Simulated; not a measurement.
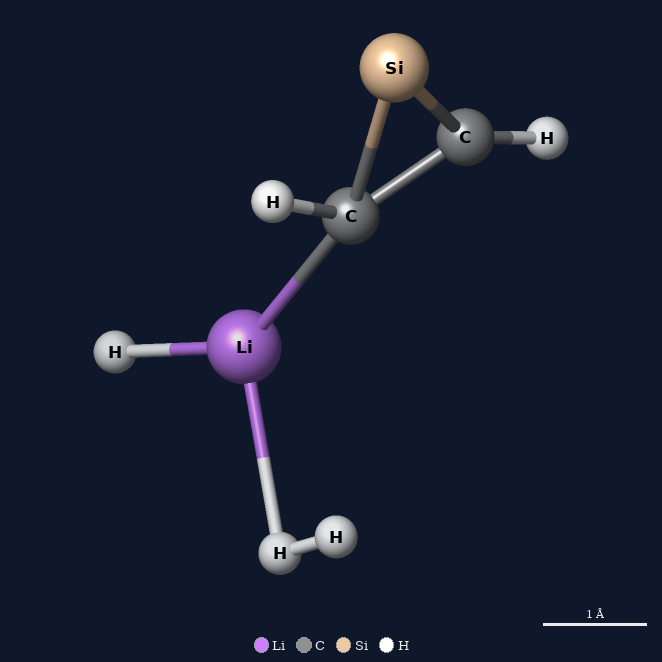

The computed structure is the end point of a PBE0-D4/def2-TZVP optimisation. No frequency run is at hand to confirm it as a minimum.

> Give the formula.

C2H5LiSi, 9 atoms: 2 carbon, 5 hydrogen, 1 lithium and 1 silicon.

> Count the bonded pairs by element.

2 Li–H, 2 C–H, 2 C–Si, 1 C–C, 1 H–H, 1 C–Li. Sticks follow a distance rule.

> Give the symmetry (Schoenflies symbol).

C1.

> How many sets of symmetry-equivalent atoms are there?

9: 1 Li, 1 C, 1 C, 1 Si, 1 H, 1 H, 1 H, 1 H, 1 H.

Cost: the PBE0-D4/def2-TZVP run behind this (9 atoms in its input) took 1.9 min of wall time on 2 threads of Arm Neoverse V1. The host was shared, and the program was a development build.
